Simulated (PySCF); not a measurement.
# NMR shielding calculation, with input and output: C4F6

The run: NMR shielding calculation of C4F6 (hexafluoro-1,3-butadiene). Method and program: GIAO PBE0/pcSseg-1 NMR shielding, non-relativistic, gas phase (PySCF 2.14.0).

The geometry comes from this level: GFN2-xTB. Figures and captions count atoms from 1; the log counts them from 0 in places.

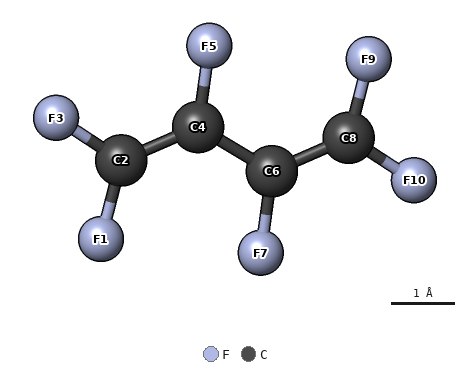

**Figure 1.** The structure as given in the input (ball-and-stick view, seen at a tilt; atoms are numbered from 1 in the order of the input).

Summary

- outcome: converged
- total energy: −750.585863 hartree
- HOMO: −7.09 eV
- LUMO: −1.19 eV
- dipole moment: 0.00 D
- isotropic shielding, F: 266.9 to 386.8 ppm
- isotropic shielding, C: 21.4 to 56.7 ppm
- hardware: 1 CPU thread, shared host
- wall time: 22 s
- peak memory: 0.82 GiB

The input
```
{"job": {"kind": "nmr", "xc": "PBE0", "basis": "pcSseg-1"}, "charge": 0, "multiplicity": 1}
F      2.252460    -0.247006    -1.210107
C      1.855285    -0.160098     0.040060
F      2.874673    -0.216159     0.871120
C      0.579818    -0.031302     0.433999
F      0.327031     0.045623     1.748185
C     -0.578377     0.033351    -0.440384
F     -0.326407    -0.040705    -1.754782
C     -1.853359     0.160643    -0.044409
F     -2.247516     0.245456     1.206856
F     -2.874725     0.214850    -0.873066
```

The first line tells a small driver script what to run in PySCF; the rest is the geometry in Å.

Command:
```bash
OMP_NUM_THREADS=1 python <driver script> task.json out
```

Log
```
coarse grid: 10864 points
cycle   1  E = -750.3298987749  dE =  1.939e+00  |g| = 9.937e-01  |ddm| = 3.258e+00
cycle   2  E = -750.1247984800  dE =  2.051e-01  |g| = 1.536e+00  |ddm| = 1.595e+00
cycle   3  E = -750.4891256145  dE = -3.643e-01  |g| = 9.399e-02  |ddm| = 1.047e+00
cycle   4  E = -750.4898462385  dE = -7.206e-04  |g| = 5.879e-02  |ddm| = 9.220e-02
cycle   5  E = -750.4905762282  dE = -7.300e-04  |g| = 1.290e-02  |ddm| = 4.852e-02
cycle   6  E = -750.4906124001  dE = -3.617e-05  |g| = 2.440e-03  |ddm| = 1.079e-02
cycle   7  E = -750.4906134624  dE = -1.062e-06  |g| = 9.974e-04  |ddm| = 2.381e-03
final grid: 114456 points
cycle   8  E = -750.5858549795  dE = -4.825e-05  |g| = 6.655e-03  |ddm| = 2.852e-02
cycle   9  E = -750.5858452054  dE =  9.774e-06  |g| = 1.057e-02  |ddm| = 1.170e-02
cycle  10  E = -750.5858628426  dE = -1.764e-05  |g| = 6.145e-04  |ddm| = 6.768e-03
cycle  11  E = -750.5858628932  dE = -5.054e-08  |g| = 3.470e-04  |ddm| = 7.124e-04
cycle  12  E = -750.5858629189  dE = -2.572e-08  |g| = 9.605e-05  |ddm| = 3.357e-04
cycle  13  E = -750.5858629210  dE = -2.159e-09  |g| = 7.918e-06  |ddm| = 7.580e-05
cycle  14  E = -750.5858629210  dE = -6.139e-12  |g| = 4.280e-06  |ddm| = 7.870e-06
```

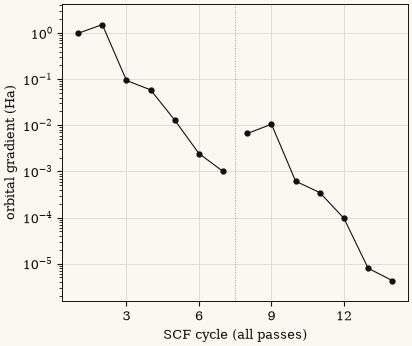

**Figure 2.** Convergence of the self-consistent field: orbital gradient against the SCF cycle. The dotted line marks the change from a coarse to the final integration grid. The first 7 cycles use a coarse grid, the final grid takes over at cycle 8, and the field converges after 14 cycles in all.

```
converged SCF energy = -750.5858629210

GIAO shielding tensors (ppm)
atom      isotropic    diamagn.    paramagn.     s11        s22        s33       span
  0 F      284.264     472.666    -188.402    275.889    282.511    294.393     18.504
  1 C       21.373     248.339    -226.966    -34.312     39.232     59.199     93.511
  2 F      266.898     468.832    -201.934    241.544    278.887    280.264     38.719
  3 C       56.724     249.938    -193.214     18.431     58.565     93.175     74.744
  4 F      386.688     471.909     -85.220    326.935    403.893    429.237    102.301
  5 C       56.737     249.928    -193.190     18.399     58.649     93.165     74.766
  6 F      386.786     471.876     -85.090    327.024    403.801    429.533    102.509
  7 C       21.397     248.354    -226.956    -34.310     39.298     59.205     93.515
  8 F      284.220     472.687    -188.467    275.797    282.515    294.347     18.550
  9 F      266.924     468.820    -201.897    241.485    278.988    280.298     38.813
```

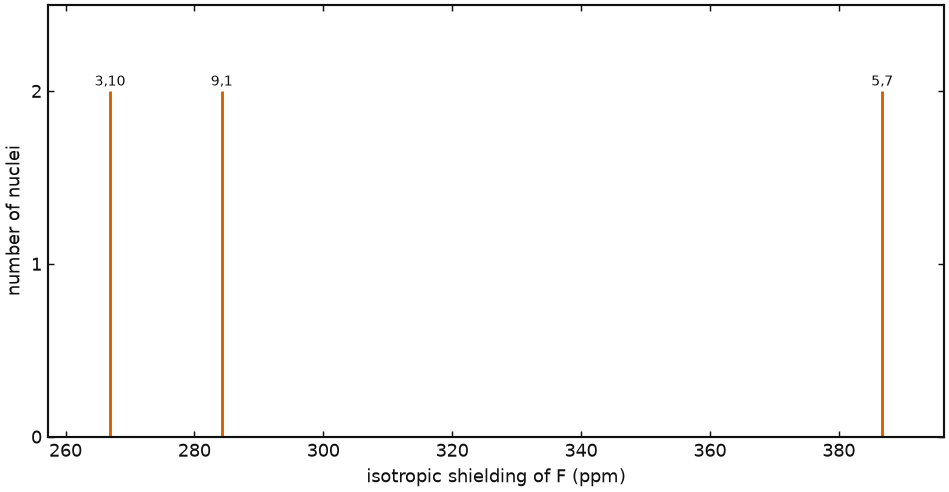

**Figure 3.** Isotropic shieldings of the fluorine nuclei in this fixed geometry, labelled by atom number; shielding grows to the right, so chemical shift grows to the left. The least shielded is F3 (266.9 ppm), the most shielded F7 (386.8 ppm).

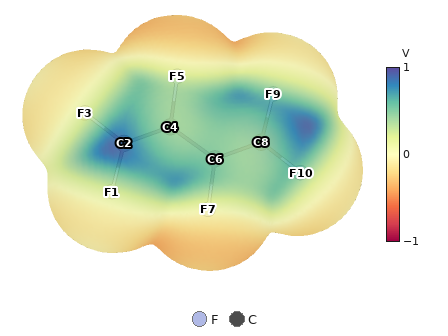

**Figure 4.** The electrostatic potential painted on the density surface at 0.001 e/bohr³, seen at a tilt; the colour scale runs from red (negative) to blue (positive).

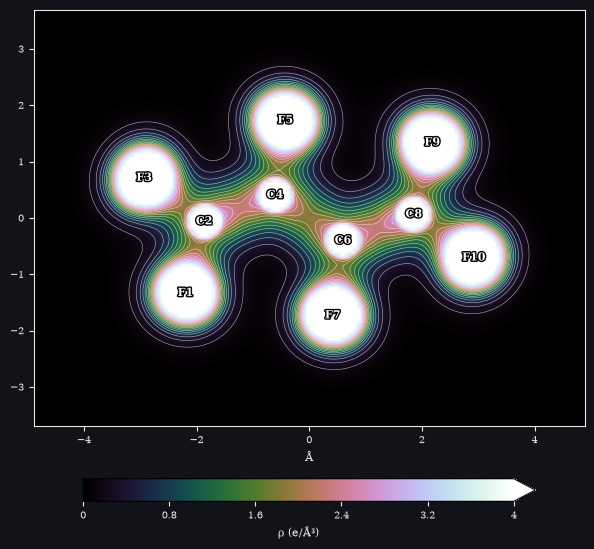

**Figure 5.** Electron density on the molecular plane. The section cuts through F and C sites. C–F (1.31 Å): ρ is about 2.5 e/Å³ halfway. C–C (1.45 Å): ρ is about 1.9 e/Å³ halfway.

Hardware used: one thread of Arm Neoverse V1. The machine was shared with other jobs.
